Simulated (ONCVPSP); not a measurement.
## Run report: V, pseudopotential generation

System: vanadium (V, Z = 23), core [Ne], reference valence 3s2 3p6 3d3 4s2, valence charge 13.
Method: ONCV potential, PBE, scalar-relativistic, made with ONCVPSP 4.0.1.

## The input
```
# ATOM AND REFERENCE CONFIGURATION
# atsym  z   nc   nv     iexc    psfile
  V 23.00    3    4        4      upf
#
#   n    l    f
    1    0    2.00
    2    0    2.00
    2    1    6.00
    3    0    2.00
    3    1    6.00
    3    2    3.00
    4    0    2.00
#
# PSEUDOPOTENTIAL AND OPTIMIZATION
# lmax
    2
#
#   l,   rc,      ep,       ncon, nbas, qcut
    0    1.85    0.00    4    8    7.40
    1    1.10    0.00    4    7    9.00
    2    1.85    0.00    4    8    7.00
#
# LOCAL POTENTIAL
# lloc, lpopt,  rc(5),   dvloc0
    4    1    0.70    0.00
#
# VANDERBILT-KLEINMAN-BYLANDER PROJECTORs
# l, nproj, debl
    0    3    2.30
    1    2    3.55
    2    2    2.20
#
# MODEL CORE CHARGE
# icmod, fcfact, rcfact
    4    0.60    0.00
#
# LOG DERIVATIVE ANALYSIS
# epsh1, epsh2, depsh
   -4.00    5.00    0.02
#
# OUTPUT GRID
# rlmax, drl
    6.00    0.01
#
# TEST CONFIGURATIONS
# ncnf
    4
# nvcnf
#   n    l    f
    4
    3    0    2.00
    3    1    6.00
    3    2    3.00
    4    0    1.00
#
    4
    3    0    2.00
    3    1    6.00
    3    2    3.00
    4    0    0.00
#
    4
    3    0    2.00
    3    1    6.00
    3    2    2.00
    4    0    0.00
#
    4
    3    0    2.00
    3    1    6.00
    3    2    4.00
    4    0    1.00
#
```

Run as:
```bash
oncvpsp.x < V.dat > V.out
```

## Log (extracts)
```
ONCVPSP  (Optimized Norm-Conservinng Vanderbilt PSeudopotential)
scalar-relativistic version 4.0.1

#   n    l    f        energy (Ha)
    1    0    2.00    -1.9714807E+02
    2    0    2.00    -2.2146619E+01
    2    1    6.00    -1.8490726E+01
    3    0    2.00    -2.5811052E+00
    3    1    6.00    -1.6184864E+00
    3    2    3.00    -1.8979533E-01
    4    0    2.00    -1.7280409E-01

Reference configufation results
  iterations    26
  all-electron total energy (Ha)   -9.49005210D+02

Begin loop to  construct optimized pseudo wave functions
and semi-local pseudopoentials for all angular momenta

   Wellstate for l =  0  n =  6
     eigenvalue =   2.1272
     asymptotic potential =   2.6272
     half-point radius =  4.2130

Calculating optimized projector #   1

 for l=   0

    Fraction of norm inside rc  0.981060
    Optimizing pswf for qcut=   7.41 a_B^-1,  ecut=  27.45 Ha
    Residual kinetic energy error=  4.43D-08 Ha

    Energy error per electron        Cutoff
         Ha          eV             Ha
         0.01000     0.27211        6.45
         0.00100     0.02721        8.96
         0.00010     0.00272       17.14
         0.00001     0.00027       21.19

Calculating optimized projector #   2

 for l=   0

    Fraction of norm inside rc  0.082991
    Optimizing pswf for qcut=   7.41 a_B^-1,  ecut=  27.45 Ha
    Residual kinetic energy error=  2.16D-07 Ha

    Energy error per electron        Cutoff
         Ha          eV             Ha
         0.01000     0.27211        4.81
         0.00100     0.02721        7.55
         0.00010     0.00272       17.57
         0.00001     0.00027       21.92

Calculating optimized projector #   3

 for l=   0

    Fraction of norm inside rc  0.117999
    Optimizing pswf for qcut=   7.41 a_B^-1,  ecut=  27.45 Ha
    Residual kinetic energy error=  3.38D-06 Ha

    Energy error per electron        Cutoff
         Ha          eV             Ha
         0.01000     0.27211        6.44
         0.00100     0.02721       16.86
         0.00010     0.00272       22.07
         0.00001     0.00027       25.88

   Wellstate for l =  1  n =  5
     eigenvalue =   1.9315
     asymptotic potential =   2.4315
     half-point radius =  3.1551

Calculating optimized projector #   1

 for l=   1

    Fraction of norm inside rc  0.636739
    Optimizing pswf for qcut=   9.01 a_B^-1,  ecut=  40.58 Ha
    Residual kinetic energy error=  1.32D-04 Ha

    Energy error per electron        Cutoff
         Ha          eV             Ha
         0.01000     0.27211       16.65
         0.00100     0.02721       21.76
         0.00010     0.00272       44.03
         0.00001     0.00027      115.48

Calculating optimized projector #   2

 for l=   1

    Fraction of norm inside rc  0.053398
    Optimizing pswf for qcut=   9.01 a_B^-1,  ecut=  40.58 Ha
    Residual kinetic energy error=  6.75D-05 Ha

    Energy error per electron        Cutoff
         Ha          eV             Ha
         0.01000     0.27211       15.39
         0.00100     0.02721       20.54
         0.00010     0.00272       37.80
         0.00001     0.00027       72.62

   Wellstate for l =  2  n =  5
     eigenvalue =   2.0102
     asymptotic potential =   2.5102
     half-point radius =  3.6387

Calculating optimized projector #   1

 for l=   2

    Fraction of norm inside rc  0.758298
    Optimizing pswf for qcut=   7.00 a_B^-1,  ecut=  24.52 Ha
    Residual kinetic energy error=  3.14D-04 Ha

    Energy error per electron        Cutoff
         Ha          eV             Ha
         0.01000     0.27211       19.02
         0.00100     0.02721       22.70
         0.00010     0.00272       44.83
         0.00001     0.00027       71.92

Calculating optimized projector #   2

 for l=   2

    Fraction of norm inside rc  0.173797
    Optimizing pswf for qcut=   7.00 a_B^-1,  ecut=  24.52 Ha
    Residual kinetic energy error=  2.89D-03 Ha

    Energy error per electron        Cutoff
         Ha          eV             Ha
         0.01000     0.27211       21.85
         0.00100     0.02721       34.78
         0.00010     0.00272       83.46
         0.00001     0.00027       95.03

Construct Vanderbilt / Kleinmman-Bylander projectors

B matrix Hermiticity error, ll=   0
   1   2    1.6683E-04
   1   3    3.7343E-04
   2   3   -7.0727E-05

  Orthonormal projector coefficients  1.5408E+01  3.3568E+00  3.7293E-01

B matrix Hermiticity error, ll=   1
   1   2   -3.6145E-04

  Orthonormal projector coefficients  9.3653E+00  1.5941E+00

B matrix Hermiticity error, ll=   2
   1   2   -1.2943E-04

  Orthonormal projector coefficients -5.2800E+00 -2.8850E+00

Model core correction analysis
  based on d2Exc/dn_idn_j

d2excae - all-electron derivatives

   -4.227497D-02   -3.876407D-02   -2.589842D-02   -2.153455D-03
   -3.876444D-02   -3.676622D-02   -2.579841D-02   -2.612271D-03
   -2.589901D-02   -2.579875D-02   -2.354858D-02   -8.788822D-03
   -2.153157D-03   -2.611729D-03   -8.786325D-03   -2.997339D-02

d2excps - pseudofunction derivatives with no core correction

   -5.194512D-02   -4.024150D-02   -2.415039D-02   -3.053414D-03
   -4.024200D-02   -3.867383D-02   -2.676673D-02   -2.731024D-03
   -2.415023D-02   -2.676682D-02   -2.596295D-02   -8.437695D-03
   -3.054179D-03   -2.730511D-03   -8.435210D-03   -3.001178D-02

rms 2nd derivative error    2.706849E-03

rmatch, rhocmatch    0.5033   20.1972

Coarse scan for minimum error
  matrix elements: rms 2nd-derivative errors (mHa)
  column index : amplitude prefactor to rhocmatch
  row index : scale prefactor to rmatch

         1.500  2.000  2.500  3.000  3.500  4.000  4.500  5.000  5.500  6.000

  1.0    1.604  1.507  1.437  1.384  1.340  1.304  1.273  1.246  1.223  1.202
  1.1    1.445  1.330  1.253  1.199  1.160  1.133  1.115  1.103  1.096  1.093
  1.2    1.305  1.193  1.133  1.105  1.098  1.105  1.122  1.145  1.173  1.204
  1.3    1.201  1.127  1.121  1.152  1.203  1.265  1.330  1.398  1.466  1.532
  1.4    1.152  1.160  1.239  1.347  1.463  1.579  1.692  1.800  1.904  2.003
  1.5    1.178  1.297  1.470  1.653  1.829  1.995  2.151  2.297  2.434  2.563
  1.6    1.284  1.522  1.784  2.035  2.267  2.481  2.678  2.861  3.032  3.192
  1.7    1.463  1.814  2.159  2.475  2.761  3.022  3.262  3.484  3.690  3.882
  1.8    1.702  2.160  2.583  2.963  3.304  3.614  3.898  4.160  4.403  4.630
  1.9    1.991  2.549  3.050  3.495  3.893  4.254  4.583  4.886  5.168  5.431

Nelder-Mead iteration
 converged in   4 steps
amplitude prefactor, scale prefactor
    6.2500    1.1000

Optimized Teter model core charge

d2excps - pseudofunction derivatives with core correction

   -4.253732D-02   -3.850340D-02   -2.406573D-02   -2.353040D-03
   -3.850352D-02   -3.835873D-02   -2.693795D-02   -2.592663D-03
   -2.406583D-02   -2.693808D-02   -2.613612D-02   -8.421815D-03
   -2.352765D-03   -2.592138D-03   -8.419331D-03   -2.996008D-02

rms 2nd derivative error    1.092653E-03

Pseudoatom total energy  -70.973842

Diagnostic tests using Vanderbilt-Kleinman-Bylander pseudopotentials
  1 or more projectors used as specified by nproj input data

   l    rcore       rmatch      e in        delta e   norm test  slope test

   0   1.8544263   1.9107307  -2.5811052   0.0000018   1.0001434   1.0001255
   0   1.8544263   1.9107307  -0.1728041   0.0000012   1.0000190   1.0000146
   0   1.8544263   1.9107307   2.1271959   0.0000183   1.0001966   1.0001966

   1   1.1020093   1.1354687  -1.6184864  -0.0000233   1.0001169   1.0001544
   1   1.1020093   1.1354687   1.9315136   0.0000175   1.0003859   1.0003859

   2   1.8544263   1.9107307  -0.1897953  -0.0000016   1.0000545   1.0000574
   2   1.8544263   1.9107307   2.0102047   0.0000327   1.0001162   1.0001162

 Testing for bound ghosts
   n   l    E NL Schr. Eq   E Basis Diag.   E Cutoff

   1   0       -2.581103       -2.581101    102.18
   2   0       -0.172803       -0.135588    102.18

   2   1       -1.618510       -1.616528    182.79

   3   2       -0.189797       -0.187779    100.20

 Testing for highly-localized positive-energy ghosts
       l    <radius>/rc     E Basis Diag.   E Cutoff

       0        0.797798       11.905119    102.18  WARNING - GHOST(+)

Test configuration 0

   n   l     f        eae           eps        diff
   1   0  2.0000 -197.14807409
   2   0  2.0000  -22.14661950
   2   1  6.0000  -18.49072643
   3   0  2.0000   -2.58110520   -2.58110341    1.79D-06
   3   1  6.0000   -1.61848644   -1.61850977   -2.33D-05
   3   2  3.0000   -0.18979533   -0.18979692   -1.59D-06
   4   0  2.0000   -0.17280409   -0.17280288    1.20D-06

    Total energies and differences
      AE_ref= -9.49005210D+02  AE_tst= -9.49005210D+02  dif=  0.00D+00
      PS_ref= -7.09738420D+01  PS_tst= -7.09738420D+01  dif=  4.12D-13
      PSP excitation error= -4.12D-13

Test configuration 1

   n   l     f        eae           eps        diff
   1   0  2.0000 -197.43076835
   2   0  2.0000  -22.42319692
   2   1  6.0000  -18.76782757
   3   0  2.0000   -2.86038284   -2.86185716   -1.47D-03
   3   1  6.0000   -1.89813177   -1.89893754   -8.06D-04
   3   2  3.0000   -0.46424935   -0.46491799   -6.69D-04
   4   0  1.0000   -0.40059060   -0.40053663    5.40D-05

    Total energies and differences
      AE_ref= -9.49005210D+02  AE_tst= -9.48720952D+02  dif=  2.84D-01
      PS_ref= -7.09738420D+01  PS_tst= -7.06895922D+01  dif=  2.84D-01
      PSP excitation error=  7.24D-06

Test configuration 2

   n   l     f        eae           eps        diff
   1   0  2.0000 -197.76674271
   2   0  2.0000  -22.75059963
   2   1  6.0000  -19.09595418
   3   0  2.0000   -3.18898994   -3.19305016   -4.06D-03
   3   1  6.0000   -2.22640120   -2.22863803   -2.24D-03
   3   2  3.0000   -0.78337509   -0.78512639   -1.75D-03

    Total energies and differences
      AE_ref= -9.49005210D+02  AE_tst= -9.48195594D+02  dif=  8.10D-01
      PS_ref= -7.09738420D+01  PS_tst= -7.01642252D+01  dif=  8.10D-01
      PSP excitation error= -1.04D-06

Test configuration 3

   n   l     f        eae           eps        diff
   1   0  2.0000 -198.41992404
   2   0  2.0000  -23.43183050
   2   1  6.0000  -19.77479297
   3   0  2.0000   -3.81433292   -3.81089410    3.44D-03
   3   1  6.0000   -2.84044788   -2.83525062    5.20D-03
   3   2  2.0000   -1.35808365   -1.34737729    1.07D-02

    Total energies and differences
      AE_ref= -9.49005210D+02  AE_tst= -9.47133633D+02  dif=  1.87D+00
      PS_ref= -7.09738420D+01  PS_tst= -6.91053209D+01  dif=  1.87D+00
      PSP excitation error=  3.06D-03

Test configuration 4

   n   l     f        eae           eps        diff
   1   0  2.0000 -197.01757184
   2   0  2.0000  -21.99464853
   2   1  6.0000  -18.34075845
   3   0  2.0000   -2.44661560   -2.44837540   -1.76D-03
   3   1  6.0000   -1.48955382   -1.48974988   -1.96D-04
   3   2  4.0000   -0.08925490   -0.09004559   -7.91D-04
   4   0  1.0000   -0.14238486   -0.14149383    8.91D-04

    Total energies and differences
      AE_ref= -9.49005210D+02  AE_tst= -9.48983690D+02  dif=  2.15D-02
      PS_ref= -7.09738420D+01  PS_tst= -7.09534847D+01  dif=  2.04D-02
      PSP excitation error=  1.16D-03
```

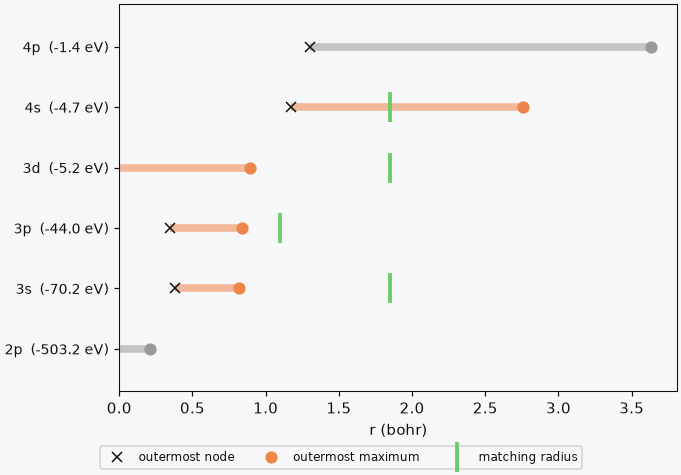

Outer shells of the all-electron reference atom: each bar runs from the outermost node (or the nucleus) to the outermost maximum of u(r); the tick is the radius chosen for the pseudo-wave. Shells without a tick have no pseudo-wave of their own. Levels, nodes and maxima are from ld1.x, scalar-relativistic.

- Radii against the shells: 3s: 1.85 bohr, outside the maximum; 3p: 1.10 bohr, outside the maximum; 3d: 1.85 bohr, outside the maximum; 4s: 1.85 bohr, between node and maximum.

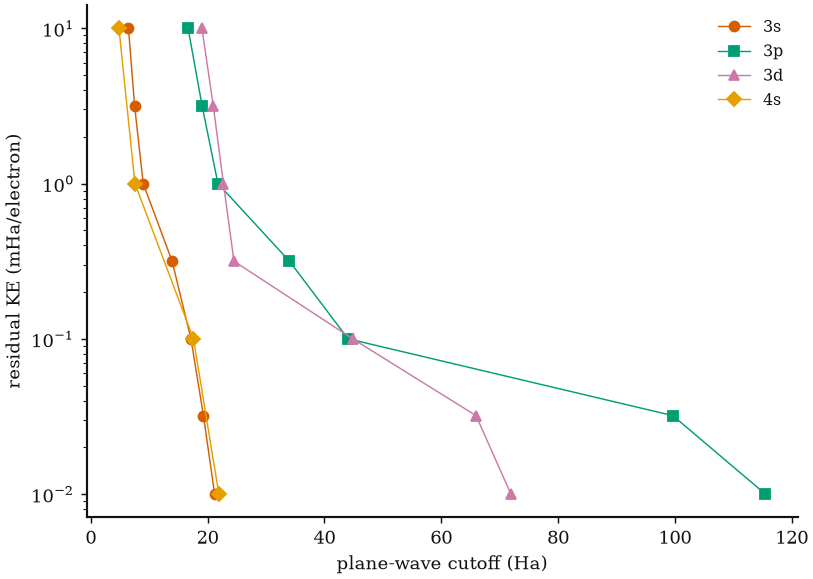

Residual kinetic energy of the pseudo-waves (the first of each channel, and further valence shells) beyond the plane-wave cutoff, as the generator prints it.

- Cutoffs for the occupied states: 23 Ha for 1 mHa and 45 Ha for 0.1 mHa per electron. The first is set by 3d.
- Cutoffs for 1 mHa per electron: 3d: 23 Ha; 3p: 22 Ha; 3s: 9.0 Ha; 4s: 7.6 Ha.

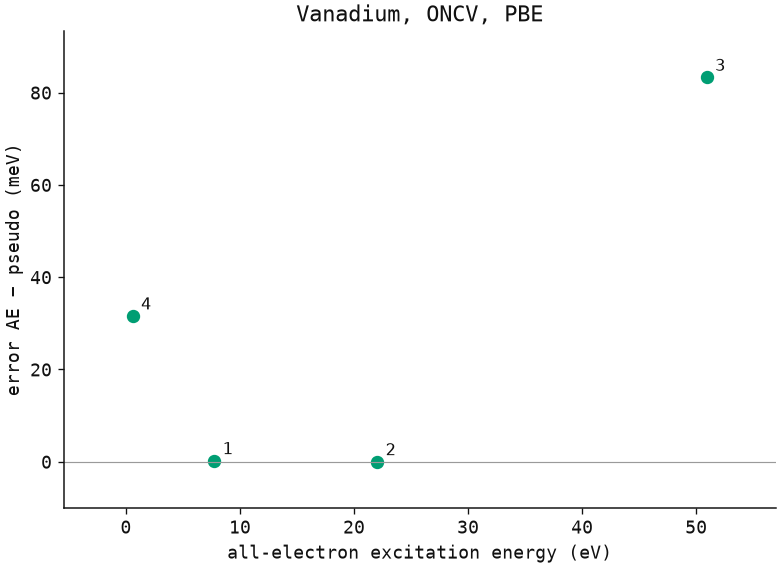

Errors, all-electron minus pseudo, of the energies of valence configurations relative to the unpolarised reference 3s2 3p6 3d3 4s2. Points: 1 = 3s2 3p6 3d3 4s1; 2 = 3s2 3p6 3d3 4s0; 3 = 3s2 3p6 3d2 4s0; 4 = 3s2 3p6 3d4 4s1.

- Worst configuration: 3s2 3p6 3d2 4s0 (charge +3): the error is +83 meV on an all-electron energy of +50.93 eV relative to the reference, or 0.16 %.
- Errors in meV: 3s2 3p6 3d3 4s1: +0.2; 3s2 3p6 3d3 4s0: 0.0; 3s2 3p6 3d2 4s0: +83; 3s2 3p6 3d4 4s1: +32.

## Results in brief

- outcome: generated
- cutoffs needed: 23 Ha and 45 Ha (the cutoffs at which the residual kinetic energy of the hardest occupied pseudo-wave falls to 1 and 0.1 mHa per electron)
- ghost test: no bound ghost flagged; no localised positive-energy state flagged (flags above 300 eV left out)
- largest excitation error: +83 meV (all-electron minus pseudo) for 3s2 3p6 3d2 4s0, out of 4 test configurations
- rms error of d²Exc/dni dnj: 2.71 mHa without and 1.09 mHa with the model core
- range over which the phases arctan(r R′/R) at the test radius agree within 0.05 rad (a looser test near the poles than one of phase shifts): s: over the whole range computed; p: over the whole range computed; d: over the whole range computed; f: not judged, local potential alone
- hardware: 1 CPU thread, shared host
- wall time: 5.9 s
